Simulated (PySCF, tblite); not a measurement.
**C5H11GaO2: geometry, infrared bands and NMR shifts**

What infrared bands and NMR shifts should C5H11GaO2 (`O=C[C@@H]1CC[O+]([GaH3-])C1`) show?

The runs use tblite 0.8.0 and PySCF 2.14.0, with density-fitted response routines of our own; the level of theory stands in each step. All values are computed, except where a source is named. Atoms are numbered from 0 throughout.

## 1. The starting structure

19 atoms, charge 0, multiplicity 1; geometry from: force field or distance geometry start.

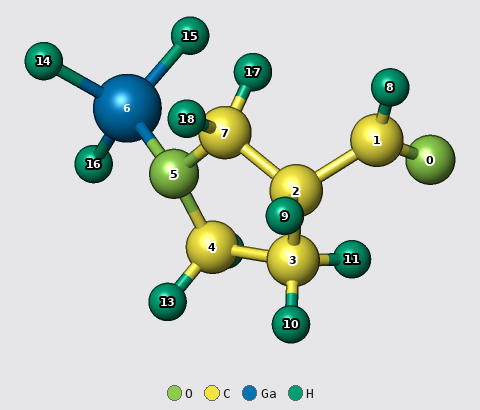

As it starts; oxygen green, carbon yellow, gallium blue, hydrogen teal, atoms numbered.

## 2. Relaxing the molecule with GFN2-xTB

Job settings and geometry (Å):

```
{"job": {"kind": "relax", "xc": "GFN2-xTB", "basis": "xTB"}, "charge": 0, "multiplicity": 1}
O     -2.103000    -0.405100     2.029300
C     -2.054300     0.526900     1.231100
C     -1.438700     0.234200    -0.089000
C     -1.001700    -1.178400    -0.263400
C      0.413100    -1.113400    -0.695400
O      0.818000     0.192700    -0.682900
Ga     2.495600     0.449700    -0.039400
C     -0.151800     0.995800    -0.175200
H     -2.421500     1.491800     1.535300
H     -2.148700     0.553800    -0.895200
H     -1.616900    -1.661600    -1.072900
H     -1.168200    -1.755700     0.674000
H      1.021700    -1.806800    -0.087700
H      0.444200    -1.443500    -1.785000
H      3.139000     1.709000    -0.824200
H      2.569900     0.753700     1.538900
H      3.476900    -0.805800    -0.322400
H      0.042800     1.444100     0.797400
H     -0.326300     1.827800    -0.880600
```

Command:

```
OMP_NUM_THREADS=1 python probes_run.py task.json out
```

The driver reads the jobs from task.json and runs them one after another.

Log:

```text
step      E/eV     max force
  0    -695.93566    3.853
  1    -696.40904    4.592
  2    -696.64728    1.978
  3    -696.84195    1.204
  4    -696.98348    0.456
  5    -697.01289    0.424
  6    -697.04170    0.329
  7    -697.05539    0.226
  8    -697.06318    0.150
  9    -697.06666    0.130
 10    -697.06929    0.115
 11    -697.07170    0.086
 12    -697.07358    0.095
 13    -697.07522    0.100
 14    -697.07712    0.109
 15    -697.07936    0.107
 16    -697.08160    0.093
 17    -697.08353    0.112
 18    -697.08530    0.115
 19    -697.08752    0.125
 20    -697.09083    0.148
 21    -697.09524    0.213
 22    -697.09991    0.221
 23    -697.10477    0.185
 24    -697.11002    0.167
 25    -697.11568    0.201
 26    -697.12335    0.210
 27    -697.13341    0.257
 28    -697.14550    0.247
 29    -697.15413    0.350
 30    -697.15666    0.502
 31    -697.17014    0.212
 32    -697.17678    0.194
 33    -697.18627    0.191
 34    -697.19246    0.212
 35    -697.19796    0.145
 36    -697.20107    0.165
 37    -697.20342    0.139
 38    -697.20576    0.157
 39    -697.20805    0.135
 40    -697.20984    0.074
 41    -697.21082    0.068
 42    -697.21157    0.063
 43    -697.21237    0.088
 44    -697.21327    0.084
 45    -697.21425    0.081
 46    -697.21517    0.080
 47    -697.21593    0.063
 48    -697.21654    0.066
 49    -697.21712    0.058
 50    -697.21769    0.056
 51    -697.21823    0.055
 52    -697.21872    0.056
 53    -697.21913    0.045
 54    -697.21948    0.048
 55    -697.21982    0.040
 56    -697.22020    0.052
 57    -697.22075    0.063
 58    -697.22156    0.081
 59    -697.22277    0.091
 60    -697.22450    0.124
 61    -697.22691    0.143
 62    -697.23016    0.135
 63    -697.23432    0.145
 64    -697.23933    0.168
 65    -697.24506    0.169
 66    -697.25126    0.172
 67    -697.25771    0.196
 68    -697.26369    0.166
 69    -697.26800    0.129
 70    -697.26832    0.167
 71    -697.27118    0.150
 72    -697.27240    0.106
 73    -697.27398    0.077
 74    -697.27563    0.101
 75    -697.27708    0.092
 76    -697.27870    0.087
 77    -697.28087    0.098
 78    -697.28225    0.094
 79    -697.28389    0.084
 80    -697.28529    0.086
 81    -697.28671    0.075
 82    -697.28782    0.085
 83    -697.28884    0.066
 84    -697.28964    0.058
 85    -697.29025    0.071
 86    -697.29098    0.057
 87    -697.29191    0.069
 88    -697.29293    0.078
 89    -697.29392    0.071
 90    -697.29499    0.090
 91    -697.29628    0.093
 92    -697.29783    0.087
 93    -697.29945    0.107
 94    -697.30090    0.089
 95    -697.30203    0.083
 96    -697.30313    0.085
 97    -697.30431    0.070
 98    -697.30529    0.086
 99    -697.30612    0.068
100    -697.30673    0.063
101    -697.30718    0.048
102    -697.30756    0.050
103    -697.30792    0.055
104    -697.30827    0.042
105    -697.30860    0.041
106    -697.30890    0.039
107    -697.30915    0.037
108    -697.30941    0.041
109    -697.30980    0.050
110    -697.31049    0.059
111    -697.31171    0.073
112    -697.31353    0.087
113    -697.31563    0.095
114    -697.31788    0.103
115    -697.31964    0.099
116    -697.32119    0.085
117    -697.32295    0.095
118    -697.32432    0.122
119    -697.32506    0.137
120    -697.32630    0.088
121    -697.32687    0.051
122    -697.32740    0.037
123    -697.32771    0.034
124    -697.32796    0.032
125    -697.32813    0.027
126    -697.32844    0.036
127    -697.32885    0.039
128    -697.32929    0.042
129    -697.32960    0.036
130    -697.32985    0.033
131    -697.33002    0.034
132    -697.33022    0.024
133    -697.33043    0.032
134    -697.33058    0.027
135    -697.33073    0.020
136    -697.33081    0.019
137    -697.33087    0.018
138    -697.33094    0.019
139    -697.33104    0.023
140    -697.33113    0.021
141    -697.33120    0.017
142    -697.33127    0.016
143    -697.33134    0.017
144    -697.33142    0.022
145    -697.33152    0.026
146    -697.33164    0.027
147    -697.33174    0.021
148    -697.33182    0.020
149    -697.33188    0.018
150    -697.33194    0.023
151    -697.33200    0.022
152    -697.33204    0.014
153    -697.33206    0.007
```

The steps of the relaxation: (not every step is listed)

| step | energy from step 0 (eV) | largest force (eV/Å) |
| --- | --- | --- |
| 0 | 0.0000 | 3.8526 |
| 1 | -0.4734 | 4.5922 |
| 2 | -0.7116 | 1.9782 |
| 3 | -0.9063 | 1.2038 |
| 4 | -1.0478 | 0.4557 |
| 5 | -1.0772 | 0.4239 |
| 6 | -1.1060 | 0.3290 |
| 7 | -1.1197 | 0.2257 |
| 8 | -1.1275 | 0.1502 |
| 22 | -1.1643 | 0.2208 |
| 36 | -1.2654 | 0.1647 |
| 50 | -1.2820 | 0.0559 |
| 64 | -1.3037 | 0.1682 |
| 78 | -1.3466 | 0.0940 |
| 92 | -1.3622 | 0.0873 |
| 106 | -1.3732 | 0.0393 |
| 120 | -1.3906 | 0.0879 |
| 134 | -1.3949 | 0.0271 |
| 148 | -1.3962 | 0.0201 |
| 149 | -1.3962 | 0.0177 |
| 150 | -1.3963 | 0.0229 |
| 151 | -1.3963 | 0.0221 |
| 152 | -1.3964 | 0.0140 |
| 153 | -1.3964 | 0.0067 |

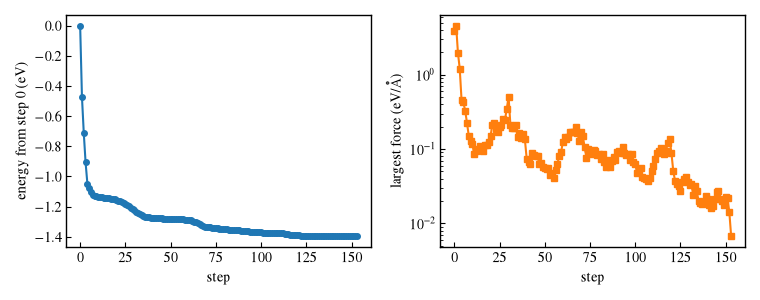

Energy and force, step by step.

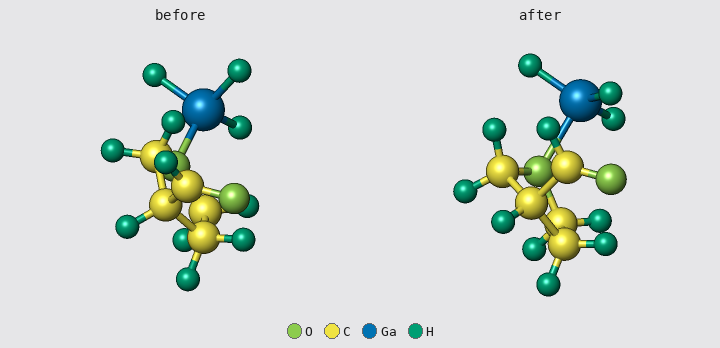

The geometry before (left) and after (right).

Close pairs (by a distance rule), those that changed most:

| bond | before (Å) | after (Å) | change (Å) |
| --- | --- | --- | --- |
| O5–Ga6 | 1.815 | 2.070 | +0.255 |
| Ga6–H16 | 1.618 | 1.547 | -0.072 |
| Ga6–H14 | 1.617 | 1.552 | -0.065 |
| O5–C7 | 1.358 | 1.416 | +0.059 |
| Ga6–H15 | 1.609 | 1.551 | -0.058 |
| C4–O5 | 1.367 | 1.425 | +0.058 |
| C3–C4 | 1.481 | 1.537 | +0.056 |
| C2–C3 | 1.489 | 1.538 | +0.049 |

The end geometry stands in the next job.

## 3. Infrared spectrum with GFN2-xTB

Job settings and geometry (Å):

```
{"job": {"kind": "ir", "xc": "GFN2-xTB", "basis": "xTB"}, "charge": 0, "multiplicity": 1}
O     -1.449382    -0.359163     2.312320
C     -1.277316     0.487227     1.488082
C     -1.357908     0.254174    -0.012120
C     -1.086657    -1.217805    -0.365472
C      0.309239    -1.191326    -1.007431
O      0.842908     0.104043    -0.746226
Ga     2.336824     0.541182     0.618881
C     -0.253180     1.000995    -0.760196
H     -1.077313     1.542075     1.760090
H     -2.350302     0.588382    -0.326133
H     -1.828697    -1.618879    -1.052861
H     -1.097368    -1.813593     0.548315
H      1.000327    -1.921842    -0.583292
H      0.249319    -1.333740    -2.094201
H      2.664228     1.940166     0.031387
H      1.577797     0.520924     1.971652
H      3.267172    -0.647640     0.281149
H      0.064619     1.927368    -0.272669
H     -0.544113     1.206704    -1.798737
```

Log:

```text
mode    cm-1     km/mol
  1      18.6      1.30
  2      51.4      1.89
  3      63.6      1.05
  4     109.6      8.32
  5     150.6      0.24
  6     183.9      9.61
  7     245.5     27.07
  8     271.9      3.13
  9     385.6      5.70
 10     421.7     65.82
 11     432.9     54.67
 12     603.1     14.67
 13     637.7    466.85
 14     657.9      8.98
 15     687.0      8.75
 16     710.3    388.05
 17     721.0    404.86
 18     830.1      5.84
 19     856.9     18.51
 20     891.9     19.22
 21     938.7     64.78
 22     965.9     13.44
 23    1000.1      3.75
 24    1019.0     21.87
 25    1065.2     17.94
 26    1098.4     33.03
 27    1105.4     10.86
 28    1153.2      3.69
 29    1181.1      2.99
 30    1188.9      8.78
 31    1224.2     10.41
 32    1252.3     12.54
 33    1289.3      2.52
 34    1297.7      3.07
 35    1308.6      6.53
 36    1357.3     13.67
 37    1451.5      3.00
 38    1457.6      3.34
 39    1479.3      7.28
 40    1653.7      9.02
 41    1733.9    551.09
 42    1756.1    556.70
 43    1797.5    288.35
 44    2762.5     92.24
 45    2903.8     25.84
 46    2908.5     35.81
 47    2947.7     13.44
 48    2957.3      7.12
 49    2980.5      5.35
 50    3000.1      3.77
 51    3024.9     20.70
```

Which atoms move in the most intense modes:

| cm⁻¹ | km/mol | atoms |
| --- | --- | --- |
| 422 | 65.8 | H15 55 %, H16 23 % |
| 638 | 466.9 | H14 35 %, H15 30 %, H16 29 % |
| 710 | 388.1 | H16 62 %, H14 18 %, H15 16 % |
| 721 | 404.9 | H14 49 %, H15 46 % |
| 1734 | 551.1 | H15 54 %, H14 44 % |
| 1756 | 556.7 | H16 74 %, H14 13 %, H15 11 % |
| 1798 | 288.4 | C1 58 %, O0 40 % |
| 2762 | 92.2 | H8 94 % |

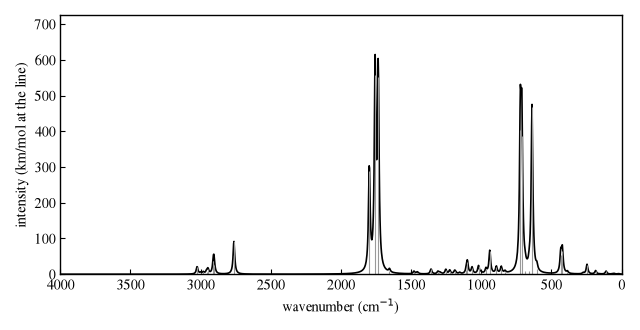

The infrared spectrum from these modes, unscaled. Lines are broadened to a width of 14 cm⁻¹ (Lorentzian).

## 4. Nuclear shieldings: PBE0/pcSseg-1

Settings changed since step 3:

```diff
@@ -1,2 +1,2 @@
-{"job": {"kind": "ir", "xc": "GFN2-xTB", "basis": "xTB"}, "charge": 0, "multiplicity": 1}
+{"job": {"kind": "nmr", "xc": "PBE0", "basis": "pcSseg-1"}, "charge": 0, "multiplicity": 1}
 O     -1.449382    -0.359163     2.312320
```

With the program's defaults for keys left out, this is: GIAO PBE0/pcSseg-1 NMR shielding, non-relativistic, gas phase.

Log:

```text
coarse grid: 70872 points
cycle   1  E = -2271.3296570880  dE =  5.740e-01  |g| = 1.228e+00  |ddm| = 3.893e+00
cycle   2  E = -2270.8743866950  dE =  4.553e-01  |g| = 1.978e+00  |ddm| = 2.476e+00
cycle   3  E = -2271.4888693226  dE = -6.145e-01  |g| = 4.030e-01  |ddm| = 2.062e+00
cycle   4  E = -2271.5159267804  dE = -2.706e-02  |g| = 9.983e-02  |ddm| = 3.113e-01
cycle   5  E = -2271.5170675155  dE = -1.141e-03  |g| = 2.257e-02  |ddm| = 7.063e-02
cycle   6  E = -2271.5171419056  dE = -7.439e-05  |g| = 1.054e-02  |ddm| = 2.006e-02
cycle   7  E = -2271.5171600426  dE = -1.814e-05  |g| = 1.597e-03  |ddm| = 7.929e-03
cycle   8  E = -2271.5171604732  dE = -4.305e-07  |g| = 5.835e-04  |ddm| = 2.084e-03
final grid: 150840 points
cycle   9  E = -2271.5171616557  dE =  3.129e-08  |g| = 1.002e-03  |ddm| = 2.403e-03
cycle  10  E = -2271.5171611353  dE =  5.204e-07  |g| = 1.953e-03  |ddm| = 2.049e-03
cycle  11  E = -2271.5171618508  dE = -7.155e-07  |g| = 1.715e-04  |ddm| = 1.418e-03
cycle  12  E = -2271.5171618569  dE = -6.077e-09  |g| = 1.414e-05  |ddm| = 1.552e-04
cycle  13  E = -2271.5171618569  dE = -2.819e-11  |g| = 7.415e-06  |ddm| = 1.412e-05
converged SCF energy = -2271.5171618569

GIAO shielding tensors (ppm)
atom      isotropic    diamagn.    paramagn.     s11        s22        s33       span
  0 O     -352.223     398.931    -751.154   -960.588   -460.477    364.396   1324.985
  1 C      -17.620     248.121    -265.741   -112.817    -26.508     86.465    199.282
  2 C      131.972     257.025    -125.053    113.200    126.423    156.293     43.093
  3 C      161.266     250.842     -89.576    129.313    173.800    180.685     51.372
  4 C      112.893     245.502    -132.608     65.763    100.666    172.251    106.488
  5 O      285.664     401.697    -116.033    202.543    314.938    339.512    136.969
  6 Ga    1415.386    2639.320   -1223.934   1312.354   1385.538   1548.266    235.912
  7 C      112.268     248.506    -136.237     71.299    100.171    165.336     94.037
  8 H       21.667      28.674      -7.007     18.497     20.990     25.513      7.016
  9 H       29.231      31.766      -2.535     24.883     26.856     35.956     11.073
 10 H       29.900      30.606      -0.706     25.143     26.677     37.880     12.738
 11 H       28.421      31.119      -2.698     24.476     25.676     35.113     10.637
 12 H       27.317      30.168      -2.851     22.239     27.113     32.598     10.358
 13 H       27.832      29.621      -1.788     22.001     26.920     34.577     12.575
 14 H       27.057      29.639      -2.582     20.073     24.384     36.712     16.639
 15 H       27.230      30.138      -2.909     19.505     26.428     35.756     16.252
 16 H       27.200      29.570      -2.370     20.068     24.339     37.193     17.126
 17 H       26.876      31.460      -4.584     21.680     27.034     31.915     10.235
 18 H       27.834      30.940      -3.106     22.882     25.989     34.631     11.750
```

Wall time 86 s (1 thread of Arm Neoverse N1, shared host); peak memory 1 GiB.

Shifts follow as δ = σ(reference) − σ, with reference shieldings (ppm) from runs at the same level and on the same kind of geometry: 1H TMS 31.72, 13C TMS 186.9, 17O H2O 336.1. The references are single molecules in the gas phase, so shifts against H2O, NH3, PH3, H3PO4 or CFCl3 are not on the usual liquid scales and can be off by tens of ppm. Atoms listed in one row are averaged.

| atoms | environment | σ (ppm) | δ (ppm) |
| --- | --- | --- | --- |
| C1 | aldehyde carbonyl carbon | -17.6 | 204.5 |
| C7 | sp3 CH2 bonded to O | 112.3 | 74.7 |
| C4 | sp3 CH2 bonded to O | 112.9 | 74.0 |
| C2 | sp3 CH α to a carbonyl | 132.0 | 55.0 |
| C3 | sp3 CH2 in a ring | 161.3 | 25.7 |
| H8 | hydrogen on an aldehyde carbonyl carbon | 21.67 | 10.05 |
| H17 | hydrogen on an sp3 CH2 bonded to O | 26.88 | 4.84 |
| H14, H15, H16 | hydrogen on a Ga bonded to O | 27.16 | 4.55 |
| H12 | hydrogen on an sp3 CH2 bonded to O | 27.32 | 4.40 |
| H13 | hydrogen on an sp3 CH2 bonded to O | 27.83 | 3.88 |
| H18 | hydrogen on an sp3 CH2 bonded to O | 27.83 | 3.88 |
| H11 | hydrogen on an sp3 CH2 in a ring | 28.42 | 3.30 |
| H9 | hydrogen on an sp3 CH α to a carbonyl | 29.23 | 2.49 |
| H10 | hydrogen on an sp3 CH2 in a ring | 29.90 | 1.82 |
| O0 | aldehyde oxygen | -352.2 | 688.3 |
| O5 | donor oxygen of a Lewis adduct | 285.7 | 50.4 |
| Ga6 | Ga bonded to O, 3 H | 1415 | – |

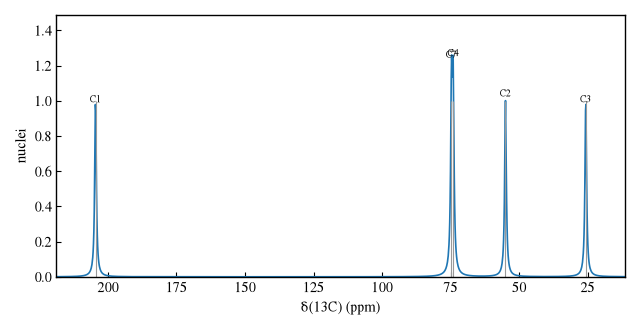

13C lines at the computed shifts, without couplings. Lines are broadened to a width of 0.72 ppm (Lorentzian).

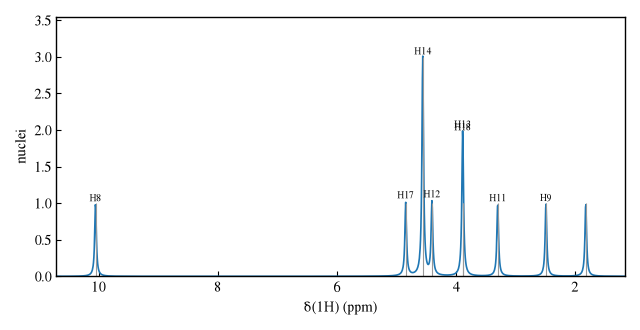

1H lines at the computed shifts, without couplings. Lines are broadened to a width of 0.03 ppm (Lorentzian).

Charges from the same density, by scheme (e):

| atoms | Mulliken | IAO | Hirshfeld | ESP fit |
| --- | --- | --- | --- | --- |
| O0 | -0.33 | -0.37 | -0.20 | -0.41 |
| C1 | 0.33 | 0.27 | 0.14 | 0.37 |
| C2 | -0.40 | -0.19 | -0.03 | 0.01 |
| C3 | -0.19 | -0.29 | -0.07 | -0.06 |
| C4 | 0.09 | -0.06 | 0.02 | -0.01 |
| O5 | -0.62 | -0.30 | -0.06 | -0.24 |
| Ga6 | 0.33 | 0.27 | 0.25 | 0.58 |
| C7 | 0.11 | -0.06 | 0.02 | -0.10 |

Hirshfeld charges:

O0 -0.20; C1 0.14; C2 -0.03; C3 -0.07; C4 0.02; O5 -0.06; Ga6 0.25; C7 0.02; H8 0.05; H9 0.06; H10 0.05; H11 0.04; H12 0.06; H13 0.05; H14 -0.17; H15 -0.16; H16 -0.16; H17 0.06; H18 0.05

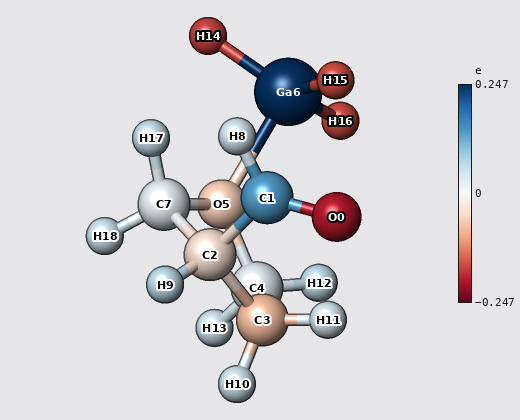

Hirshfeld charges, as colours on the atoms.

Mayer bond orders: O0–C1 2.03, C1–C2 0.91, C2–C3 0.99, C3–C4 1.04, C4–O5 0.83, O5–Ga6 0.21, O5–C7 0.85, C7–C2 1.00.

Ring of atoms C2, C3, C4, O5, C7: NICS(0) -9.0, NICS(1) -4.5, NICS(1)zz -6.2 ppm (means of both faces).

## 5. Summary of results

| quantity | value |
| --- | --- |
| strongest single infrared mode (GFN2-xTB) | 1756 cm⁻¹, 557 km/mol |
| zero-point energy (GFN2-xTB) | 88.9 kcal/mol |
| 13C shifts against TMS (PBE0/pcSseg-1) | 204.5, 74.7, 74.0, 55.0, 25.7 ppm |
| 1H shifts against TMS (PBE0/pcSseg-1, means over atoms taken as alike) | 10.05, 4.84, 4.55, 4.40, 3.88, 3.88, 3.30, 2.49, 1.82 ppm |
| 17O shifts against H2O (PBE0/pcSseg-1) | 688.3, 50.4 ppm |
| shieldings of Ga (PBE0/pcSseg-1) | Ga6 1415.4 ppm |

In words: Relaxing lowered the energy by 1.396 eV in 153 steps; the close pair that moved most is O5–Ga6, from 1.815 to 2.070 Å. All 51 modes are real, so the xTB geometry is a minimum. The strongest single mode, at 1756 cm⁻¹, moves mainly H16. Unscaled tight-binding wavenumbers are off by several per cent, some by more. Its intensities can rank the bands wrongly. The most deshielded carbon is C1 (aldehyde carbonyl carbon), at 204.5 ppm: the double bond to the heteroatom, with no lone-pair donor beside it, deshields it most. The most deshielded hydrogen is H8 (hydrogen on an aldehyde carbonyl carbon), at 10.05 ppm: the C=O anisotropy and electron withdrawal place aldehyde protons far downfield. At PBE0/pcSseg-1: The largest span, 1325 ppm, is at O0, where the paramagnetic term is -751 ppm. Spin-orbit coupling is left out, which matters for shieldings and couplings at and beside the heavy atoms.
